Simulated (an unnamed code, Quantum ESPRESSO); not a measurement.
# honeycomb CdO, 1 layer in a field-effect set-up, part 3 of 7

Wanted: induced charge and band edges of honeycomb CdO, 1 layer beside a charged plate.

Quantum ESPRESSO 7.5; plane-wave DFT, PBE, GBRV ultrasoft pseudopotentials; geometry by the unnamed code with PAW datasets.

So far. Step 3 (SCF with pw.x: neutral sheet, no gate): The run needed 14 iterations to bring the estimated error under 1e-07 Ry.

## Step 6: Band structure: neutral sheet, no gate

A bands run reads the converged density and follows the path given under K_POINTS.

File g0.bands.in:

```
&control
  prefix = 'g0.bands'
  outdir = './out'
  pseudo_dir = './pseudo'
  calculation = 'bands'
  tefield = .true.
  dipfield = .true.
/
&system
  ibrav = 0
  nat = 2
  ntyp = 2
  ecutwfc = 40
  ecutrho = 200
  occupations = 'smearing'
  smearing = 'fd'
  degauss = 0.004
  edir = 3
  emaxpos = 0.251636
  eopreg = 0.01
  eamp = 0.0
  nbnd = 15
/
&electrons
  conv_thr = 1e-07
  mixing_beta = 0.4
  electron_maxstep = 120
  mixing_mode = 'local-TF'
/
ATOMIC_SPECIES
  O   15.9990  o_pbe_v1.2.uspp.F.UPF
  Cd  112.4140  cd_pbe_v1.uspp.F.UPF
CELL_PARAMETERS angstrom
  3.66607671980194 0.00000000000000 0.00000000000000
  -1.83303835990097 3.17491557157121 -0.00000000000000
  0.00000000000000 -0.00000000000000 22.00000000000000
ATOMIC_POSITIONS crystal
  O   0.666666666667 0.333333333333 0.499999880771
  Cd  0.333333333333 0.666666666667 0.500000119229
K_POINTS crystal_b
4
  0.0000000000 0.0000000000 0.0000000000 14
  0.5000000000 0.0000000000 0.0000000000 14
  0.3333333333 0.3333333333 0.0000000000 14
  0.0000000000 0.0000000000 0.0000000000 1
```

On the command line:

```bash
$ cp -r out/g0.save out/g0.bands.save
$ cp out/g0.xml out/g0.bands.xml
$ OMP_NUM_THREADS=1 mpirun -n 4 pw.x -nk 4 -in g0.bands.in > g0.bands.out
```

Output:

```text
[banner, memory and clock lines left out]
Program PWSCF v.7.5 starts

          URL

     Presently no symmetry can be used with electric field

     Atomic positions and unit cell read from directory:
     ./out/g0.bands.save/

     G-vector sticks info

     bravais-lattice index     =            0
     lattice parameter (alat)  =       6.9279  a.u.
     unit-cell volume          =    1728.0369 (a.u.)^3
     number of atoms/cell      =            2
     number of atomic types    =            2
     number of electrons       =        18.00
     number of Kohn-Sham states=           15
     kinetic-energy cutoff     =      40.0000  Ry
     charge density cutoff     =     200.0000  Ry
     Exchange-correlation= SLA  PW   PBE  PBE
                           (   1   4   3   4   0   0   0)

     celldm(1)=   6.927881  celldm(2)=   0.000000  celldm(3)=   0.000000
     celldm(4)=   0.000000  celldm(5)=   0.000000  celldm(6)=   0.000000

     crystal axes: (cart. coord. in units of alat)
               a(1) = (   1.000000   0.000000   0.000000 )
               a(2) = (  -0.500000   0.866025  -0.000000 )
               a(3) = (   0.000000  -0.000000   6.000966 )

     reciprocal axes: (cart. coord. in units 2 pi/alat)
               b(1) = (  1.000000  0.577350  0.000000 )
               b(2) = ( -0.000000  1.154701  0.000000 )
               b(3) = ( -0.000000  0.000000  0.166640 )

     PseudoPot. # 1 for O  read from file:
     ./pseudo/o_pbe_v1.2.uspp.F.UPF
     Pseudo is Ultrasoft + core correction, Zval =  6.0
     Generated by new atomic code, or converted to UPF format
     Using radial grid of  737 points,  5 beta functions with:
                l(1) =   0
                l(2) =   0
                l(3) =   1
                l(4) =   1
                l(5) =   2
     Q(r) pseudized with  8 coefficients,  rinner =    0.900   0.900   0.900
                                                       0.900   0.900

     PseudoPot. # 2 for Cd read from file:
     ./pseudo/cd_pbe_v1.uspp.F.UPF
     Pseudo is Ultrasoft + core correction, Zval = 12.0
     Generated by new atomic code, or converted to UPF format
     Using radial grid of  889 points,  6 beta functions with:
                l(1) =   0
                l(2) =   0
                l(3) =   1
                l(4) =   1
                l(5) =   2
                l(6) =   2
     Q(r) pseudized with  6 coefficients,  rinner =    1.000   1.000   1.000
                                                       1.000   1.000

     atomic species   valence    mass     pseudopotential
     O                 6.00    15.99900     O ( 1.00)
     Cd               12.00   112.41400     Cd( 1.00)

     No symmetry found

   Cartesian axes

     site n.     atom                  positions (alat units)
         1        O      tau(   1) = (   0.5000000   0.2886751   3.0004820  )
         2        Cd     tau(   2) = (  -0.0000000   0.5773503   3.0004835  )

     number of k points=    43  Fermi-Dirac smearing, width (Ry)=  0.0040
                       cart. coord. in units 2pi/alat
        k(    1) = (   0.0000000   0.0000000   0.0000000), wk =   0.0465116
        k(    2) = (   0.0357143   0.0206197   0.0000000), wk =   0.0465116
        k(    3) = (   0.0714286   0.0412393   0.0000000), wk =   0.0465116
        k(    4) = (   0.1071429   0.0618590   0.0000000), wk =   0.0465116
        k(    5) = (   0.1428571   0.0824786   0.0000000), wk =   0.0465116
        k(    6) = (   0.1785714   0.1030983   0.0000000), wk =   0.0465116
        k(    7) = (   0.2142857   0.1237179   0.0000000), wk =   0.0465116
        k(    8) = (   0.2500000   0.1443376   0.0000000), wk =   0.0465116
        k(    9) = (   0.2857143   0.1649572   0.0000000), wk =   0.0465116
        k(   10) = (   0.3214286   0.1855769   0.0000000), wk =   0.0465116
        k(   11) = (   0.3571429   0.2061965   0.0000000), wk =   0.0465116
        k(   12) = (   0.3928571   0.2268162   0.0000000), wk =   0.0465116
        k(   13) = (   0.4285714   0.2474358   0.0000000), wk =   0.0465116
        k(   14) = (   0.4642857   0.2680555   0.0000000), wk =   0.0465116
        k(   15) = (   0.5000000   0.2886751   0.0000000), wk =   0.0465116
        k(   16) = (   0.4880952   0.3092948   0.0000000), wk =   0.0465116
        k(   17) = (   0.4761905   0.3299144   0.0000000), wk =   0.0465116
        k(   18) = (   0.4642857   0.3505341   0.0000000), wk =   0.0465116
        k(   19) = (   0.4523810   0.3711537   0.0000000), wk =   0.0465116
        k(   20) = (   0.4404762   0.3917734   0.0000000), wk =   0.0465116
        k(   21) = (   0.4285714   0.4123930   0.0000000), wk =   0.0465116
        k(   22) = (   0.4166667   0.4330127   0.0000000), wk =   0.0465116
        k(   23) = (   0.4047619   0.4536324   0.0000000), wk =   0.0465116
        k(   24) = (   0.3928571   0.4742520   0.0000000), wk =   0.0465116
        k(   25) = (   0.3809524   0.4948717   0.0000000), wk =   0.0465116
        k(   26) = (   0.3690476   0.5154913   0.0000000), wk =   0.0465116
        k(   27) = (   0.3571429   0.5361110   0.0000000), wk =   0.0465116
        k(   28) = (   0.3452381   0.5567306   0.0000000), wk =   0.0465116
        k(   29) = (   0.3333333   0.5773503   0.0000000), wk =   0.0465116
        k(   30) = (   0.3095238   0.5361110   0.0000000), wk =   0.0465116
        k(   31) = (   0.2857143   0.4948717   0.0000000), wk =   0.0465116
        k(   32) = (   0.2619048   0.4536324   0.0000000), wk =   0.0465116
        k(   33) = (   0.2380952   0.4123930   0.0000000), wk =   0.0465116
        k(   34) = (   0.2142857   0.3711537   0.0000000), wk =   0.0465116
        k(   35) = (   0.1904762   0.3299144   0.0000000), wk =   0.0465116
        k(   36) = (   0.1666667   0.2886751   0.0000000), wk =   0.0465116
        k(   37) = (   0.1428571   0.2474358   0.0000000), wk =   0.0465116
        k(   38) = (   0.1190476   0.2061965   0.0000000), wk =   0.0465116
        k(   39) = (   0.0952381   0.1649572   0.0000000), wk =   0.0465116
        k(   40) = (   0.0714286   0.1237179   0.0000000), wk =   0.0465116
        k(   41) = (   0.0476190   0.0824786   0.0000000), wk =   0.0465116
        k(   42) = (   0.0238095   0.0412393   0.0000000), wk =   0.0465116
        k(   43) = (   0.0000000   0.0000000   0.0000000), wk =   0.0465116

     Dense  grid:    82615 G-vectors     FFT dimensions: (  32,  32, 192)

     Smooth grid:    58895 G-vectors     FFT dimensions: (  27,  27, 180)

     Check: negative core charge=   -0.000001

     The potential is recalculated from file :
     ./out/g0.bands.save/charge-density

     negative rho (up, down):  2.357E-02 0.000E+00

     Adding external electric field

[...]
-3.6622  -2.0875   0.6156   1.1692   1.7280   1.7632   3.1331

          k = 0.1429 0.0825 0.0000 (  7322 PWs)   bands (ev):

   -20.0531 -10.8537 -10.7678 -10.0403  -9.9772  -9.8727  -5.0761  -4.4492
    -3.7858  -1.7824   0.6986   1.3043   1.8475   1.9021   3.2477

          k = 0.1786 0.1031 0.0000 (  7336 PWs)   bands (ev):

   -20.0304 -10.8288 -10.7049 -10.0742  -9.9810  -9.8506  -4.9720  -4.7762
    -3.9338  -1.4613   0.8033   1.4776   2.0021   2.0798   3.3899

          k = 0.2143 0.1237 0.0000 (  7342 PWs)   bands (ev):

   -20.0051 -10.7942 -10.6322 -10.1108  -9.9852  -9.8257  -5.1104  -4.8559
    -4.0990  -1.1263   0.9283   1.6891   2.1923   2.2955   3.5642

          k = 0.2500 0.1443 0.0000 (  7362 PWs)   bands (ev):

   -19.9786 -10.7494 -10.5526 -10.1480  -9.9896  -9.7988  -5.4455  -4.7334
    -4.2737  -0.7791   1.0722   1.9383   2.4187   2.5482   3.7698

          k = 0.2857 0.1650 0.0000 (  7370 PWs)   bands (ev):

   -19.9521 -10.6949 -10.4694 -10.1841  -9.9940  -9.7701  -5.7740  -4.6106
    -4.4496  -0.4213   1.2333   2.2250   2.6813   2.8360   4.0045

          k = 0.3214 0.1856 0.0000 (  7384 PWs)   bands (ev):

   -19.9271 -10.6333 -10.3867 -10.2173  -9.9982  -9.7399  -6.0868  -4.6184
    -4.4936  -0.0555   1.4087   2.5484   2.9794   3.1548   4.2623

          k = 0.3571 0.2062 0.0000 (  7394 PWs)   bands (ev):

   -19.9046 -10.5687 -10.3091 -10.2463 -10.0020  -9.7088  -6.3728  -4.7717
    -4.3884   0.3138   1.5933   2.9069   3.3109   3.4854   4.1361

          k = 0.3929 0.2268 0.0000 (  7404 PWs)   bands (ev):

   -19.8860 -10.5074 -10.2700 -10.2415 -10.0052  -9.6778  -6.6194  -4.9014
    -4.3002   0.6781   1.7776   3.2843   3.6055   3.6695   4.0430

          k = 0.4286 0.2474 0.0000 (  7390 PWs)   bands (ev):

   -19.8719 -10.4566 -10.2875 -10.1888 -10.0075  -9.6499  -6.8117  -5.0002
    -4.2336   1.0196   1.9441   3.2556   3.7727   4.0347   4.4036

          k = 0.4643 0.2681 0.0000 (  7384 PWs)   bands (ev):

   -19.8633 -10.4230 -10.2982 -10.1552 -10.0090  -9.6297  -6.9352  -5.0622
    -4.1923   1.2949   2.0657   2.9898   4.2330   4.3252   4.8443

          k = 0.5000 0.2887 0.0000 (  7394 PWs)   bands (ev):

   -19.8603 -10.4112 -10.3018 -10.1437 -10.0095  -9.6222  -6.9778  -5.0833
    -4.1782   1.4108   2.1112   2.8735   4.4124   4.7121   4.7635

          k = 0.4881 0.3093 0.0000 (  7378 PWs)   bands (ev):

   -19.8600 -10.4133 -10.3014 -10.1407 -10.0104  -9.6187  -6.9769  -5.0971
    -4.1768   1.4228   2.1154   2.8800   4.4176   4.7184   4.7699

          k = 0.4762 0.3299 0.0000 (  7375 PWs)   bands (ev):

   -19.8591 -10.4189 -10.3003 -10.1325 -10.0130  -9.6083  -6.9741  -5.1378
    -4.1725   1.4580   2.1278   2.8997   4.4330   4.7373   4.7890

          k = 0.4643 0.3505 0.0000 (  7369 PWs)   bands (ev):

   -19.8576 -10.4266 -10.2984 -10.1208 -10.0174  -9.5910  -6.9693  -5.2036
    -4.1655   1.5139   2.1482   2.9330   4.4585   4.7688   4.8208

          k = 0.4524 0.3712 0.0000 (  7369 PWs)   bands (ev):

   -19.8556 -10.4348 -10.2960 -10.1077 -10.0233  -9.5669  -6.9621  -5.2914
    -4.1561   1.5871   2.1764   2.9807   4.4938   4.8126   4.8653

          k = 0.4405 0.3918 0.0000 (  7379 PWs)   bands (ev):

   -19.8532 -10.4421 -10.2930 -10.0948 -10.0304  -9.5368  -6.9523  -5.3976
    -4.1447   1.6731   2.2117   3.0435   4.5388   4.8683   4.9225

          k = 0.4286 0.4124 0.0000 (  7397 PWs)   bands (ev):

   -19.8504 -10.4478 -10.2896 -10.0835 -10.0385  -9.5014  -6.9393  -5.5181
    -4.1317   1.7669   2.2534   3.1224   4.5926   4.9353   4.9925

          k = 0.4167 0.4330 0.0000 (  7391 PWs)   bands (ev):

   -19.8474 -10.4511 -10.2859 -10.0741 -10.0471  -9.4622  -6.9228  -5.6482
    -4.1177   1.8639   2.3003   3.2177   4.6546   5.0122   5.0750

          k = 0.4048 0.4536 0.0000 (  7395 PWs)   bands (ev):

   -19.8443 -10.4521 -10.2822 -10.0671 -10.0559  -9.4209  -6.9022  -5.7833
    -4.1032   1.9596   2.3512   3.3292   4.7235   5.0956   5.1699

          k = 0.3929 0.4743 0.0000 (  7385 PWs)   bands (ev):

   -19.8413 -10.4510 -10.2786 -10.0643 -10.0621  -9.3796  -6.8773  -5.9184
    -4.0891   2.0504   2.4039   3.4556   4.7973   5.1738   5.2768

          k = 0.3810 0.4949 0.0000 (  7401 PWs)   bands (ev):

   -19.8385 -10.4481 -10.2755 -10.0721 -10.0590  -9.3408  -6.8483  -6.0483
    -4.0759   2.1333   2.4560   3.5939   4.8729   5.2024   5.3948

          k = 0.3690 0.5155 0.0000 (  7395 PWs)   bands (ev):

   -19.8361 -10.4442 -10.2729 -10.0785 -10.0572  -9.3067  -6.8164  -6.1666
    -4.0644   2.2056   2.5043   3.7388   4.9452   5.1138   5.5232

          k = 0.3571 0.5361 0.0000 (  7389 PWs)   bands (ev):

   -19.8341 -10.4401 -10.2711 -10.0834 -10.0563  -9.2798  -6.7848  -6.2652
    -4.0553   2.2640   2.5446   3.8795   4.9563   5.0064   5.6629

          k = 0.3452 0.5567 0.0000 (  7397 PWs)   bands (ev):

   -19.8329 -10.4370 -10.2701 -10.0863 -10.0559  -9.2624  -6.7601  -6.3329
    -4.0494   2.3041   2.5723   3.9935   4.8128   5.0471   5.7917

          k = 0.3333 0.5774 0.0000 (  7449 PWs)   bands (ev):

   -19.8324 -10.4357 -10.2699 -10.0874 -10.0559  -9.2563  -6.7509  -6.3572
    -4.0472   2.3193   2.5826   4.0395   4.7531   5.0607   5.7949

          k = 0.3095 0.5361 0.0000 (  7397 PWs)   bands (ev):

   -19.8345 -10.4424 -10.2703 -10.0837 -10.0566  -9.2819  -6.7687  -6.2742
    -4.0569   2.2403   2.5355   3.9314   4.9295   5.0141   5.3464

          k = 0.2857 0.4949 0.0000 (  7411 PWs)   bands (ev):

   -19.8412 -10.4646 -10.2698 -10.0742 -10.0620  -9.3547  -6.7573  -6.0850
    -4.0887   1.9805   2.3944   3.8574   4.6827   4.8022   5.1805

          k = 0.2619 0.4536 0.0000 (  7415 PWs)   bands (ev):

   -19.8531 -10.5023 -10.2651 -10.0811 -10.0613  -9.4571  -6.6726  -5.8408
    -4.1452   1.5800   2.1847   3.8738   4.1504   4.3724   4.7882

          k = 0.2381 0.4124 0.0000 (  7411 PWs)   bands (ev):

   -19.8704 -10.5520 -10.2541 -10.1257 -10.0469  -9.5631  -6.5131  -5.5626
    -4.2271   1.1137   1.9433   3.5346   3.9028   3.9921   4.4221

          k = 0.2143 0.3712 0.0000 (  7431 PWs)   bands (ev):

   -19.8928 -10.6088 -10.2356 -10.2029 -10.0325  -9.6511  -6.2892  -5.2649
    -4.3325   0.6287   1.6981   3.0643   3.4600   3.6618   4.4958

          k = 0.1905 0.3299 0.0000 (  7413 PWs)   bands (ev):

   -19.9194 -10.6675 -10.3066 -10.2096 -10.0189  -9.7151  -6.0137  -4.9603
    -4.4575   0.1480   1.4653   2.6342   3.0596   3.2499   4.3466

          k = 0.1667 0.2887 0.0000 (  7381 PWs)   bands (ev):

   -19.9490 -10.7235 -10.4218 -10.1770 -10.0067  -9.7619  -5.6989  -4.6608
    -4.5960  -0.3173   1.2525   2.2522   2.7064   2.8684   4.0324

          k = 0.1429 0.2474 0.0000 (  7371 PWs)   bands (ev):

   -19.9801 -10.7729 -10.5350 -10.1394  -9.9964  -9.7992  -5.3567  -4.7403
    -4.3781  -0.7613   1.0631   1.9200   2.4019   2.5319   3.7564

          k = 0.1190 0.2062 0.0000 (  7357 PWs)   bands (ev):

   -20.0109 -10.8133 -10.6377 -10.0992  -9.9878  -9.8312  -4.9979  -4.8823
    -4.1223  -1.1812   0.8988   1.6382   2.1463   2.2445   3.5226

          k = 0.0952 0.1650 0.0000 (  7343 PWs)   bands (ev):

   -20.0394 -10.8438 -10.7253 -10.0595  -9.9810  -9.8593  -5.0132  -4.6332
    -3.9024  -1.5760   0.7611   1.4071   1.9390   2.0079   3.3321

          k = 0.0714 0.1237 0.0000 (  7327 PWs)   bands (ev):

   -20.0638 -10.8650 -10.7952 -10.0235  -9.9759  -9.8832  -5.1251  -4.2728
    -3.7254  -1.9453   0.6514   1.2271   1.7791   1.8229   3.1847

          k = 0.0476 0.0825 0.0000 (  7291 PWs)   bands (ev):

   -20.0826 -10.8781 -10.8460  -9.9948  -9.9724  -9.9016  -5.2108  -3.9300
    -3.5963  -2.2855   0.5715   1.0983   1.6657   1.6902   3.0609

          k = 0.0238 0.0412 0.0000 (  7283 PWs)   bands (ev):

   -20.0943 -10.8850 -10.8768  -9.9762  -9.9704  -9.9134  -5.2647  -3.6345
    -3.5179  -2.5756   0.5229   1.0210   1.5980   1.6104   2.9820

          k = 0.0000 0.0000 0.0000 (  7301 PWs)   bands (ev):

   -20.0984 -10.8872 -10.8872  -9.9697  -9.9697  -9.9174  -5.2831  -3.4916
    -3.4916  -2.7160   0.5066   0.9952   1.5755   1.5838   2.9556

     XML data file, pseudopotentials, collected wavefunctions

[key lines of the parts left out:]
Dipole field         -0.0000 Ry au,
```

Read from the output:

* valence top, on the run's zero: -3.492 eV
* conduction bottom, on the run's zero: -2.716 eV
* gap by band count: 0.7756 eV

Band numbers count within the set of bands kept for display. The electronic bands at the labelled points (eV, zero at the highest filled level of the SCF mesh; v1 is the highest filled band, c1 the lowest empty one):

| point | v4 | v3 | v2 | v1 | c1 | c2 | c3 | c4 |
| --- | --- | --- | --- | --- | --- | --- | --- | --- |
| Γ | -6.43 | -1.79 | 0.00 | 0.00 | 0.77 | 4.00 | 4.49 | 5.07 |
| M | -6.13 | -3.49 | -1.59 | -0.69 | 4.90 | 5.60 | 6.36 | 7.90 |
| K | -5.77 | -3.26 | -2.87 | -0.56 | 5.81 | 6.07 | 7.53 | 8.24 |
| Γ | -6.43 | -1.79 | 0.00 | 0.00 | 0.77 | 4.00 | 4.49 | 5.07 |

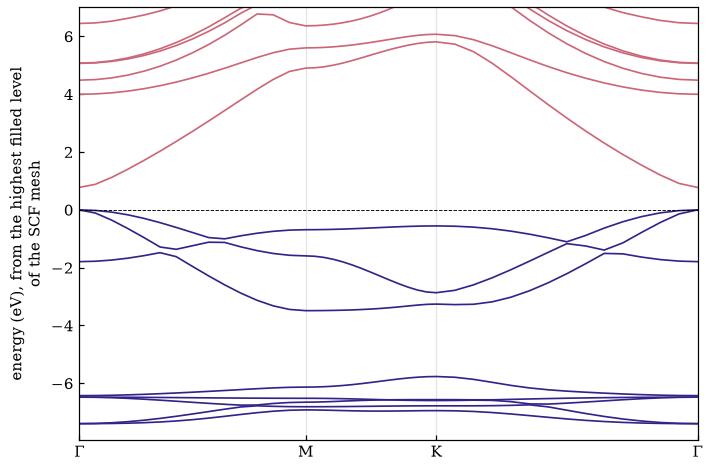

Electronic bands along the path; lines of filled and empty bands in two colours.

Along this path the valence top lies at Γ and the conduction bottom at Γ.

(Part 3 of 7 ends here.)

[Logs are printed without paths, hosts, clocks, repeated set-up lines and the standing remarks that a program may print on its own settings, such as how far it seeks lower states.]

[Hosts, paths, dates, database ids (printed as entryN), source tags and the programs' standing remarks are cut or masked in the printed files.]

[Maps of the electrostatic potential energy from the unnamed code leave out the sawtooth potential of an applied field or a dipole correction, so their vacuum need not be flat; planar profiles and work functions include it.]
